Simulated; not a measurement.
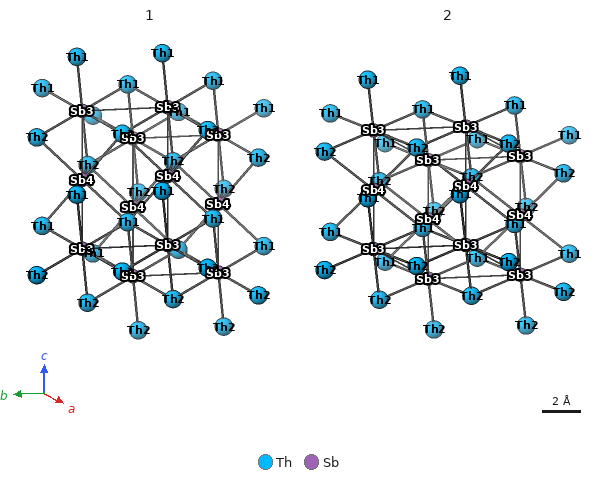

Two geometries of crystalline ThSb (built on the antiNiAs type) (coarse preliminary run), drawn at one scale. One is the start of a relaxation, the other its converged end. Style: ball-and-stick. Shown: the cell of the calculation, from a free direction.

Method: DFT PBEsol, scalar-relativistic, plane waves, PAW. Set-up: plane-wave cutoff 420 eV; k-point mesh 4 × 4 × 4; occupations gaussian; smearing width 0.05 eV; no spin polarisation; cell relaxed at fixed volume; force threshold 0.04 eV/Å; at most 40 steps.

Q: Which one is relaxed?

A: Structure 1 is the relaxed one. The atoms keep their places relative to the cell (all moves are under 0.005 Å). The drawn cell changes at constant volume: a = b 4.909 → 4.553 Å (−7.3 %), c 6.843 → 7.956 Å (+16.3 %). Near-neighbour distances that change, for instance: Th1–Sb3 3.311 → 3.296 Å. Among the angles between lasting bonds that change: Sb3–Th1–Sb4 62.2° → 74.2°, Sb3–Th1–Sb3 95.7° → 87.4°, Th1–Sb3–Th1 95.7° → 87.4°. The space group stays P6_3/mmc (No. 194). Over 4 accepted moves (6 points after the start) the energy falls by 150 meV per atom. All forces vanish by symmetry, so only the cell relaxes. Pressure: −8.79 GPa at the start and −8.79 GPa at the end. At 2 points the geometry stayed and the basis and grid were re-selected for the new cell (energy shift of 2.6 meV per atom at most each time).

Run time: the PBEsol fixed-volume relaxation behind this (4 atoms in its input) took 6.6 s of wall time on 4 threads (processor not recorded). The program was a development build.
